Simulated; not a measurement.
# H on Ta(110): the work function

The potential energy of an electron, averaged over planes parallel to the surface, for a clean slab of Ta(110) and one with H on its upper face (PBE). Zero is each slab's Fermi level.

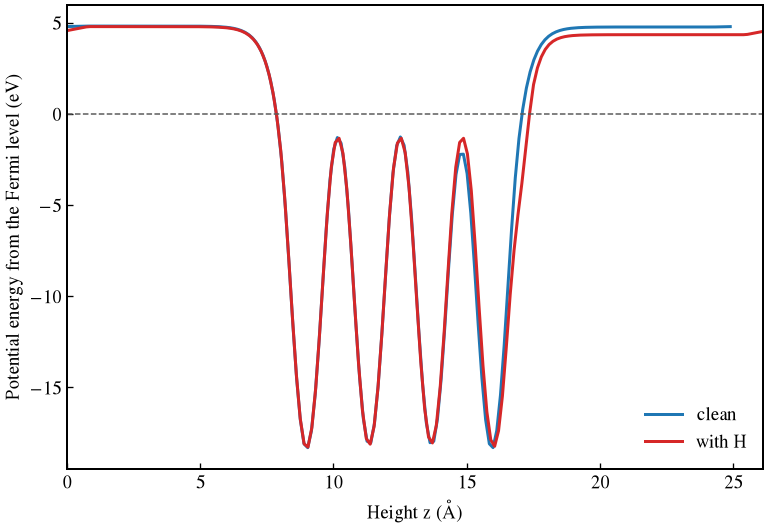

There is one H atom to 7.7 Å² of surface. H lowers the work function of the covered face from 4.76 to 4.34 eV; the bare lower face of the same slab stays at 4.79 eV. A drop means that the layer carries a dipole with its positive end outwards, of 0.02 e Å for each adsorbate. The slopes at the cell's edges are the counter-step of the dipole correction.

Values given without a source come from calculations.

Measured cost of the runs behind these results (relaxation of atoms, PBE, k-mesh 12×12×1, cutoff 420 eV), all on 4 threads of Arm Neoverse V1, shared host:

| formula | atoms | wall time |
| --- | --- | --- |
| Ta | 4 | 20 s |
| Ta4H | 5 | 32 s |
